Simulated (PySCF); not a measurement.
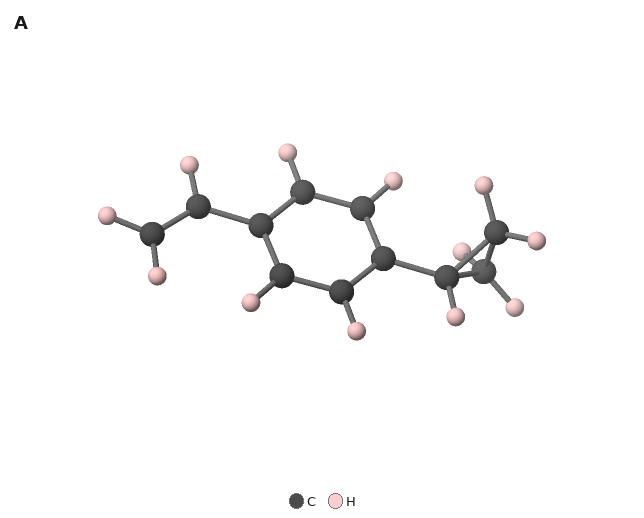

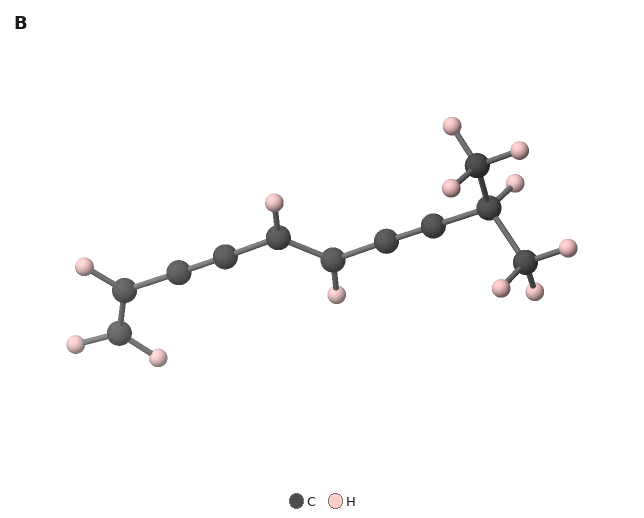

2 stationary structures of one formula. Geometries: PBE0-D3(BJ)/def2-SVP. Electronic energies: PBE0-D3(BJ)/def2-SVP (PySCF 2.14.0), without zero-point energy. No frequency run is at hand to confirm each as a minimum. Each is one conformer, not always the lowest.

Question: Which structure is the most stable?

Answer: A is lowest; B lies 341.7 kJ/mol above it. A is `C=Cc1ccc(C2CC2)cc1`, B is `C=CC#C/C=C/C#CC(C)C`.

Timing: of two timed runs behind this (PBE0-D3(BJ)/def2-SVP geometry optimisation; inputs of 23 atoms), the shorter needed 5.2 min of wall time and the longer 5.6 min, on one thread (processor not recorded).
